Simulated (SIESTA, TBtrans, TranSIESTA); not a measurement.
## 7 atomic layers of AlP(001), P-terminated, between Pt(100) leads (relaxed at zero bias, lead layers held): electron transport

Aim: how much does the transmission of 7 atomic layers of AlP(001), P-terminated, between Pt(100) leads (relaxed at zero bias, lead layers held) hang on the level of theory, and what does each level cost? The current runs along the third cell vector; the first and last atoms are layers of the leads.

Method: PBE, numerical atomic orbitals (DZP), PseudoDojo norm-conserving files converted to PSML; other levels are named step by step, in the first sound run; inputs show where later runs differ, in SIESTA 5.4.2, TranSIESTA 5.4.2 and TBtrans 5.4.2.

### Step 1. The starting structure

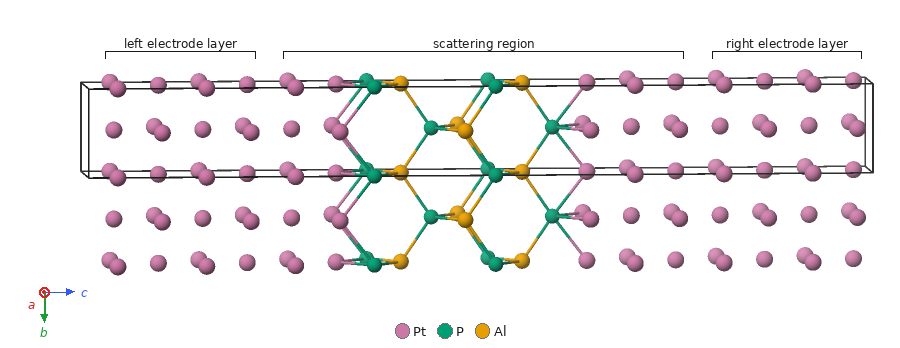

The starting structure, seen from the side, with the c axis across the page (platinum pink, phosphorus teal, aluminium orange). 1×2×1 cells are drawn. Some periodic images of atoms are drawn too.

The cell holds 33 atoms: 26 Pt, 4 P and 3 Al. Its edges and angles: a = 3.970 Å, b = 3.970 Å, c = 35.016 Å, α = 90.0°, β = 90.0°, γ = 90.0°. Regions: left electrode layer, 8 atoms (8 Pt); scattering region, 17 atoms (10 Pt, 4 P and 3 Al); right electrode layer, 8 atoms (8 Pt). The structure's axis is c.

### Step 2. Relaxation with the leads held

Contact distances set the coupling to the leads, so they are relaxed before any transport step; the lead layers are held so that they stay copies of the electrode cell.

RELAX.fdf

```
SystemLabel RELAX
NumberOfAtoms 33
NumberOfSpecies 3
%block ChemicalSpeciesLabel
  1 78 Pt
  2 15 P
  3 13 Al
%endblock ChemicalSpeciesLabel
LatticeConstant 1.0 Ang
%block LatticeVectors
  3.970000 0.000000 0.000000
  0.000000 3.970000 0.000000
  0.000000 0.000000 35.016399
%endblock LatticeVectors
AtomicCoordinatesFormat Ang
%block AtomicCoordinatesAndAtomicSpecies
  0.000000 0.000000 0.992500 1
  1.985000 1.985000 0.992500 1
  1.985000 0.000000 2.977500 1
  0.000000 1.985000 2.977500 1
  0.000000 0.000000 4.962500 1
  1.985000 1.985000 4.962500 1
  1.985000 0.000000 6.947500 1
  0.000000 1.985000 6.947500 1
  0.000000 0.000000 8.932500 1
  1.985000 1.985000 8.932500 1
  1.985000 0.000000 10.917500 1
  0.000000 1.985000 10.917500 1
  0.000000 0.000000 12.453688 2
  1.985000 0.000000 13.807692 3
  1.985000 1.985000 15.161696 2
  0.000000 1.985000 16.515700 3
  0.000000 0.000000 17.869703 2
  1.985000 0.000000 19.223707 3
  1.985000 1.985000 20.577711 2
  1.985000 0.000000 22.113899 1
  0.000000 1.985000 22.113899 1
  0.000000 0.000000 24.098899 1
  1.985000 1.985000 24.098899 1
  1.985000 0.000000 26.083899 1
  0.000000 1.985000 26.083899 1
  0.000000 0.000000 28.068899 1
  1.985000 1.985000 28.068899 1
  1.985000 0.000000 30.053899 1
  0.000000 1.985000 30.053899 1
  0.000000 0.000000 32.038899 1
  1.985000 1.985000 32.038899 1
  1.985000 0.000000 34.023899 1
  0.000000 1.985000 34.023899 1
%endblock AtomicCoordinatesAndAtomicSpecies
XC.Functional GGA
XC.Authors PBE
PAO.BasisSize DZP
PAO.EnergyShift 0.01 Ry
PAO.SplitNorm 0.15
Mesh.Cutoff 250 Ry
ElectronicTemperature 800 K
Spin non-polarized
MaxSCFIterations 70
SCF.MustConverge true
SCF.DM.Tolerance 0.001
SCF.H.Tolerance 0.01 eV
SCF.Mixer.Method Pulay
SCF.Mixer.Weight 0.05
SCF.Mixer.History 10
WriteMullikenPop 1
%block kgrid.MonkhorstPack
  5 0 0 0.0
  0 5 0 0.0
  0 0 1 0.0
%endblock kgrid.MonkhorstPack
Diag.ParallelOverK true
MD.TypeOfRun Broyden
MD.Steps 16
MD.MaxForceTol 0.08 eV/Ang
MD.MaxDispl 0.15 Ang
Geometry.Must.Converge false
WriteForces true
WriteMDXmol true
%block Geometry.Constraints
  atom [1 -- 8]
  atom [26 -- 33]
%endblock Geometry.Constraints
```

Launch:

```sh
$ OMP_NUM_THREADS=1 mpirun -n 4 siesta RELAX.fdf > relax.out
```

What it wrote:

```text
[set-up: chosen lines alone; mixer, timer, moment and ruler lines and repeats of a warning are left out throughout]
                           *  WELCOME TO SIESTA  *
reinit: Reading from file RELAX.fdf
reinit: System Label: RELAX
Semicore shell(s) with  8 electrons included in the valence for Pt
%block PAO.Basis                 # Define Basis set
# WARNING: This information might be incomplete!
Pt                    5                    # Species label, number of l-shells
 n=5   0   1                         # n, l, Nzeta
   2.496
   1.000
 n=6   0   2                         # n, l, Nzeta
   6.393      4.658
   1.000      1.000
 n=5   1   1                         # n, l, Nzeta
   2.949
   1.000
 n=6   1   1                         # n, l, Nzeta
   6.393
   1.000
 n=5   2   2                         # n, l, Nzeta
   4.859      3.270
   1.000      1.000
P                     2                    # Species label, number of l-shells
 n=3   0   2                         # n, l, Nzeta
   4.859      3.414
   1.000      1.000
 n=3   1   2 P   1                   # n, l, Nzeta, Polarization, NzetaPol
   6.081      4.321
   1.000      1.000
Al                    2                    # Species label, number of l-shells
 n=3   0   2                         # n, l, Nzeta
   6.130      4.449
   1.000      1.000
 n=3   1   2 P   1                   # n, l, Nzeta, Polarization, NzetaPol
   7.969      5.883
   1.000      1.000
%endblock PAO.Basis
siesta: System type = bulk
initatomlists: Number of atoms, orbitals, and projectors:     33   585   958
redata: Spin configuration                          = none
redata: Mesh Cutoff                                 =   250.0000 Ry
redata: Max. number of SCF Iter                     =       70
Total number of electrons:   497.000000
siesta: k-grid: Number of k-points = 13
  [ 1 -- 8 ]
  [ 26 -- 33 ]
                        Begin Broyden opt. move =      0
Attempting to read DM from file... Failed...
InitMesh: MESH = 40 x 40 x 360 = 576000
InitMesh: Mesh cutoff (required, used) =   250.000   280.570 Ry
[...]
iscf     Eharris(eV)        E_KS(eV)     FreeEng(eV)     dDmax    Ef(eV) dHmax(eV)
   scf:    1   -82083.665588   -89573.304909   -89573.929860  1.004239  0.134675422.680471
   scf:    2   200220.387629    -5813.897073    -5814.107884 32.555189 -0.513098**********
   scf:    3   -98416.759479   -91911.314224   -91911.665057 32.681271 -1.342686212.984245
   scf:    4   -91541.324966   -92689.875922   -92690.476578  0.679662 -1.212491173.361207
   scf:    5   -92827.222992   -93222.034934   -93222.750716  0.374671 -1.214269 47.683516
   scf:    6   -93277.945228   -93263.869895   -93264.623774  0.081852 -1.276547 21.768437
   scf:    7   -93268.725209   -93270.655079   -93271.415349  0.040035 -1.294964 12.323309
   scf:    8   -93203.503038   -93268.915100   -93269.632698  0.425241 -1.823753 23.830492
   scf:    9   -93069.231805   -93202.082524   -93202.772900  0.117552 -1.927761 54.045882
   scf:   10   -92585.655241   -92948.675548   -92949.312445  0.160225 -2.105640126.168845
   scf:   11   -91948.301816   -93050.584444   -93051.287645  0.332055 -2.036647119.617677
   scf:   12   -93013.542158   -93272.045975   -93272.789584  0.205124 -2.394139 44.153360
[... 110 or more further cycles, with the geometry moves between them ...]
   scf:    5   -93289.535379   -93279.339820   -93280.097916  0.038403 -2.541420 37.188149
   scf:    6   -93294.852921   -93294.395882   -93295.152206  0.041391 -2.547826 27.240626
   scf:    7   -93308.882220   -93302.566443   -93303.322336  0.019400 -2.548769 18.307211
   scf:    8   -93312.369505   -93308.913442   -93309.667972  0.023127 -2.544830  7.123500
   scf:    9   -93309.815794   -93309.408728   -93310.161900  0.003187 -2.544988  5.091708
   scf:   10   -93310.105672   -93309.819431   -93310.571906  0.004650 -2.542700  2.737025
   scf:   11   -93310.038078   -93309.964750   -93310.716653  0.003253 -2.541226  0.973552
   scf:   12   -93309.972143   -93309.983556   -93310.734947  0.001653 -2.540285  0.224460
   scf:   13   -93309.984121   -93309.984832   -93310.736244  0.000818 -2.540449  0.045515
   scf:   14   -93309.984892   -93309.984905   -93310.736314  0.000147 -2.540354  0.013933
   scf:   15   -93309.984897   -93309.984903   -93310.736322  0.000090 -2.540334  0.011607
   scf:   16   -93309.984904   -93309.984905   -93310.736327  0.000091 -2.540348  0.004944
SCF Convergence by DM+H criterion
max |DM_out - DM_in|         :     0.0000906667
max |H_out - H_in|      (eV) :     0.0049440996
SCF cycle converged after 16 iterations
[...]
siesta: E_KS(eV) =           -93309.9849
[...]
Max    0.058637    constrained
[...]
outcoor: Relaxed atomic coordinates (Ang):
[...]
siesta: Final energy (eV):
siesta:  Band Struct. =  -15671.123673
siesta:       Kinetic =   26684.175407
siesta:       Hartree =  187719.943379
siesta:         Edftu =       0.000000
siesta:       Eso     =       0.000000
siesta:    Ext. field =       0.000000
siesta:         Exch. =  -16060.662730
siesta:         Corr. =   -1056.020091
siesta:     Bulk bias =       0.000000
siesta:   Exch.-corr. =  -17116.682821
siesta:  Ion-electron = -405416.386432
siesta:       Ion-ion =  114818.965563
siesta:       Ekinion =       0.000000
siesta: D3 dispersion =       0.000000
siesta:         Total =  -93309.984905
siesta:         Fermi =      -2.540348
[...]
WARNING: BASIS_ENTHALPY and BASIS_HARRIS_ENTHALPY files are deprecated. They will be removed in future releases.
[...]
Job completed
Job completed
```

The job ended after 9.8 min (4 MPI ranks of Arm Neoverse V1, shared host; peak memory 1.3 GiB).

Step by step:

| step | energy less that of the first step (eV) |
| --- | --- |
| 1 | 0.0000 |
| 2 | -0.1907 |
| 3 | -0.3839 |
| 4 | -0.4036 |
| 5 | -0.4136 |

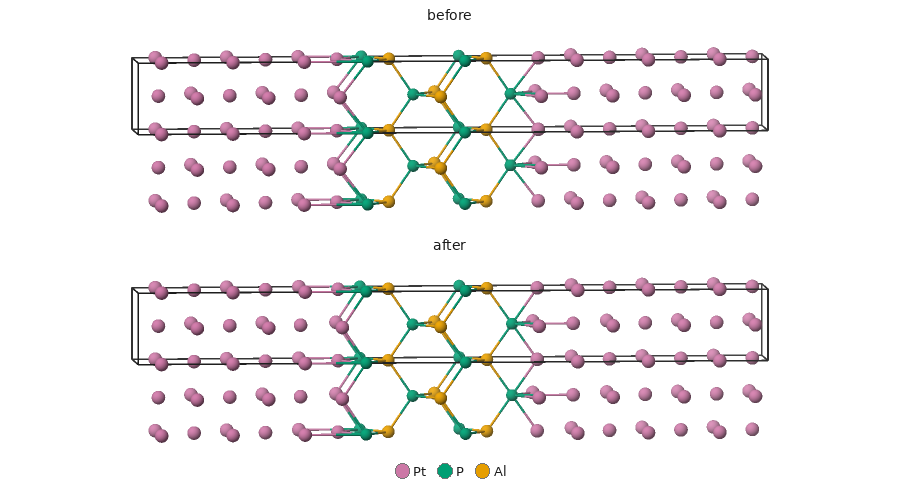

The structure before and after the relaxation, drawn at the same scale.

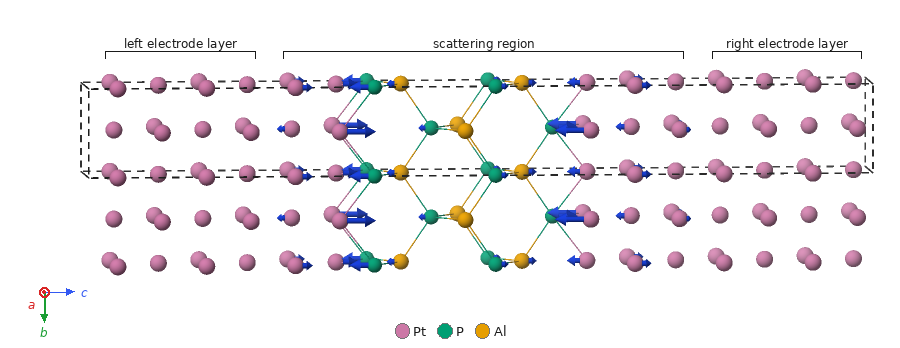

Displacements in the relaxation, exaggerated; the longest in the cell stands for 0.13 Å. 1×2×1 cells are drawn. Some periodic images of atoms are drawn too.

The atoms that moved most (Å):

```csv
atom,dx,dy,dz,length
Pt12,0.000,0.000,0.125,0.125
Pt21,0.000,0.000,-0.125,0.125
P19,0.000,0.000,0.084,0.084
P13,0.000,0.000,-0.082,0.082
Pt11,0.000,0.000,0.062,0.062
Pt20,0.000,0.000,-0.057,0.057
Pt9,0.000,0.000,0.044,0.044
Pt22,0.000,0.000,0.041,0.041
```

The relaxed structure:

```xyz
33
Lattice="3.9700 0.0000 0.0000 0.0000 3.9700 0.0000 0.0000 0.0000 35.0164" Properties=species:S:1:pos:R:3 pbc="T T T"
Pt    0.0000    0.0000    0.9925
Pt    1.9850    1.9850    0.9925
Pt    1.9850    0.0000    2.9775
Pt    0.0000    1.9850    2.9775
Pt    0.0000    0.0000    4.9625
Pt    1.9850    1.9850    4.9625
Pt    1.9850    0.0000    6.9475
Pt    0.0000    1.9850    6.9475
Pt    0.0000    0.0000    8.9769
Pt    1.9850    1.9850    8.8976
Pt    1.9850    0.0000   10.9796
Pt    0.0000    1.9850   11.0428
P     0.0000    0.0000   12.3712
Al    1.9850    0.0000   13.7732
P     1.9850    1.9850   15.1324
Al    0.0000    1.9850   16.5157
P     0.0000    0.0000   17.8990
Al    1.9850    0.0000   19.2588
P     1.9850    1.9850   20.6614
Pt    1.9850    0.0000   22.0570
Pt    0.0000    1.9850   21.9888
Pt    0.0000    0.0000   24.1398
Pt    1.9850    1.9850   24.0600
Pt    1.9850    0.0000   26.0814
Pt    0.0000    1.9850   26.1036
Pt    0.0000    0.0000   28.0689
Pt    1.9850    1.9850   28.0689
Pt    1.9850    0.0000   30.0539
Pt    0.0000    1.9850   30.0539
Pt    0.0000    0.0000   32.0389
Pt    1.9850    1.9850   32.0389
Pt    1.9850    0.0000   34.0239
Pt    0.0000    1.9850   34.0239
```

Numbers from this step:

| Quantity | Value |
| --- | --- |
| free energy | -93310.7363 eV |
| Fermi energy | -2.540 eV |
| orbitals | 585 |
| largest force component on a free atom | 0.05864 eV/Å |
| geometry steps | 6 |

The path lists 5 of the run's 6 geometries; the energy of the last one is missing from the table. From the first geometry to the last the energy changes by -0.417 eV.

### Step 3. One principal layer of the lead

This step: PBE, numerical atomic orbitals (DZP), PseudoDojo norm-conserving files converted to PSML; periodic bulk run (SIESTA 5.4.2).

System of this step: principal layer of the lead. The structure is cubic, space group Fm-3m (No. 225). Conventional cell: a = 3.970 Å, b = 3.970 Å, c = 3.970 Å, α = 90.00°, β = 90.00°, γ = 90.00°. Pt has 12 Pt at 2.81 Å nearest.

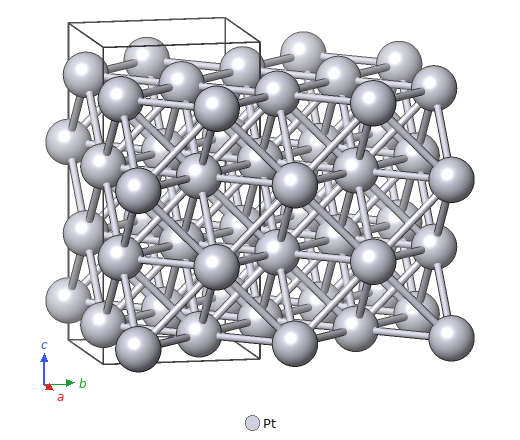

The cell of this step (platinum light grey). 2×2×1 cells are drawn. Some periodic images of atoms are drawn too.

First the electrode alone: a periodic run of one principal layer, saved for the self-energies. Its Fermi level is the reference for all that follows.

ELEC.fdf

```
SystemLabel ELEC
NumberOfAtoms 8
NumberOfSpecies 3
%block ChemicalSpeciesLabel
  1 78 Pt
  2 15 P
  3 13 Al
%endblock ChemicalSpeciesLabel
LatticeConstant 1.0 Ang
%block LatticeVectors
  3.970000 0.000000 0.000000
  0.000000 3.970000 0.000000
  0.000000 0.000000 7.940000
%endblock LatticeVectors
AtomicCoordinatesFormat Ang
%block AtomicCoordinatesAndAtomicSpecies
  0.000000 0.000000 0.992500 1
  1.985000 1.985000 0.992500 1
  1.985000 0.000000 2.977500 1
  0.000000 1.985000 2.977500 1
  0.000000 0.000000 4.962500 1
  1.985000 1.985000 4.962500 1
  1.985000 0.000000 6.947500 1
  0.000000 1.985000 6.947500 1
%endblock AtomicCoordinatesAndAtomicSpecies
XC.Functional GGA
XC.Authors PBE
PAO.BasisSize DZP
PAO.EnergyShift 0.01 Ry
PAO.SplitNorm 0.15
Mesh.Cutoff 300 Ry
ElectronicTemperature 300 K
Spin non-polarized
MaxSCFIterations 200
SCF.MustConverge true
SCF.DM.Tolerance 0.0001
SCF.H.Tolerance 0.001 eV
SCF.Mixer.Method Pulay
SCF.Mixer.Weight 0.05
SCF.Mixer.History 10
WriteMullikenPop 1
%block kgrid.MonkhorstPack
  8 0 0 0.0
  0 8 0 0.0
  0 0 12 0.0
%endblock kgrid.MonkhorstPack
Diag.ParallelOverK true
TS.HS.Save true
TS.DE.Save true
```

Launch:

```sh
$ OMP_NUM_THREADS=1 mpirun -n 4 siesta ELEC.fdf > dzp.lead.out
```

What it wrote:

```text
[set-up: chosen lines alone; mixer, timer, moment and ruler lines and repeats of a warning are left out throughout]
                           *  WELCOME TO SIESTA  *
reinit: Reading from file ELEC.fdf
reinit: System Label: ELEC
Semicore shell(s) with  8 electrons included in the valence for Pt
%block PAO.Basis                 # Define Basis set
# WARNING: This information might be incomplete!
Pt                    5                    # Species label, number of l-shells
 n=5   0   1                         # n, l, Nzeta
   2.496
   1.000
 n=6   0   2                         # n, l, Nzeta
   6.393      4.658
   1.000      1.000
 n=5   1   1                         # n, l, Nzeta
   2.949
   1.000
 n=6   1   1                         # n, l, Nzeta
   6.393
   1.000
 n=5   2   2                         # n, l, Nzeta
   4.859      3.270
   1.000      1.000
P                     2                    # Species label, number of l-shells
 n=3   0   2                         # n, l, Nzeta
   4.859      3.414
   1.000      1.000
 n=3   1   2 P   1                   # n, l, Nzeta, Polarization, NzetaPol
   6.081      4.321
   1.000      1.000
Al                    2                    # Species label, number of l-shells
 n=3   0   2                         # n, l, Nzeta
   6.130      4.449
   1.000      1.000
 n=3   1   2 P   1                   # n, l, Nzeta, Polarization, NzetaPol
   7.969      5.883
   1.000      1.000
%endblock PAO.Basis
siesta: System type = bulk
initatomlists: Number of atoms, orbitals, and projectors:      8   152   256
redata: Spin configuration                          = none
redata: Mesh Cutoff                                 =   300.0000 Ry
redata: Max. number of SCF Iter                     =      200
Total number of electrons:   144.000000
siesta: k-grid: Number of k-points = 424
Attempting to read DM from file... Failed...
InitMesh: MESH = 48 x 48 x 90 = 207360
InitMesh: Mesh cutoff (required, used) =   300.000   355.096 Ry
[...]
iscf     Eharris(eV)        E_KS(eV)     FreeEng(eV)     dDmax    Ef(eV) dHmax(eV)
   scf:    1   -28371.127373   -28402.120645   -28402.149347  1.024533  0.466691  9.488851
   scf:    2   -28409.007988   -28405.614736   -28405.644278  0.077536  0.211273  8.510720
   scf:    3   -28426.274392   -28419.865586   -28419.902505  0.588561 -2.044163  0.101860
   scf:    4   -28419.871325   -28419.872344   -28419.909075  0.014690 -1.982768  0.155258
   scf:    5   -28419.874592   -28419.873744   -28419.911260  0.011533 -2.054573  0.011317
   scf:    6   -28419.873745   -28419.873745   -28419.911264  0.000118 -2.055221  0.009503
   scf:    7   -28419.873738   -28419.873744   -28419.911273  0.000676 -2.060501  0.000355
mix: Pulay -- inversion failed, > SVD [rank/size] 3 / 6
   scf:    8   -28419.873744   -28419.873744   -28419.911273  0.000019 -2.060435  0.000077
SCF Convergence by DM+H criterion
max |DM_out - DM_in|         :     0.0000192685
max |H_out - H_in|      (eV) :     0.0000774598
SCF cycle converged after 8 iterations
[...]
siesta: E_KS(eV) =           -28419.8737
[...]
Max    0.005025    constrained
[...]
siesta: Final energy (eV):
siesta:  Band Struct. =   -4672.665857
siesta:       Kinetic =    8100.713363
siesta:       Hartree =    4254.473955
siesta:         Edftu =       0.000000
siesta:       Eso     =       0.000000
siesta:    Ext. field =       0.000000
siesta:         Exch. =   -4855.865259
siesta:         Corr. =    -313.940213
siesta:     Bulk bias =       0.000000
siesta:   Exch.-corr. =   -5169.805471
siesta:  Ion-electron =  -17576.542011
siesta:       Ion-ion =  -18028.713579
siesta:       Ekinion =       0.000000
siesta: D3 dispersion =       0.000000
siesta:         Total =  -28419.873744
siesta:         Fermi =      -2.060435
[...]
WARNING: BASIS_ENTHALPY and BASIS_HARRIS_ENTHALPY files are deprecated. They will be removed in future releases.
[...]
Mulliken Atomic Populations:
Atom #   charge [q] valence [e]  Species
     1     0.000000   18.000000  Pt
     2    -0.000000   18.000000  Pt
     3     0.000000   18.000000  Pt
     4    -0.000000   18.000000  Pt
     5     0.000000   18.000000  Pt
     6    -0.000000   18.000000  Pt
     7     0.000000   18.000000  Pt
     8    -0.000000   18.000000  Pt
--------------------
 Total     0.000000
[...]
Job completed
Job completed
```

Run time: 25 s. Hardware: 4 MPI ranks; peak memory 0.82 GiB.

Numbers from this step:

| Item | Value |
| --- | --- |
| free energy | -28419.9113 eV |
| Fermi energy | -2.060 eV |
| orbitals | 152 |
| largest coupling past the next principal layer | 0 eV |

SIESTA lists orbital radii in bohr. The longest on the lead's atoms, 6.39 bohr, is 3.38 Å, so two such orbitals overlap up to 6.77 Å; the nearest atoms of layers two apart are 10.12 Å apart. The projectors of the pseudopotentials let the Hamiltonian reach a little farther than the overlap.

A principal layer may touch only the next one. The stored Hamiltonian has no element past the next layer.

(Continued in part 2 of 4.)

[Logs are printed without paths, hosts, clocks, repeated set-up lines and the standing remarks that a program may print on its own settings, such as how far it seeks lower states.]

[Hosts, paths, dates, database ids (printed as entryN), source tags and the programs' standing remarks are cut or masked in the printed files.]

[The hand estimate by Mott's formula is printed only where it lies within 25 % of the full integral.]
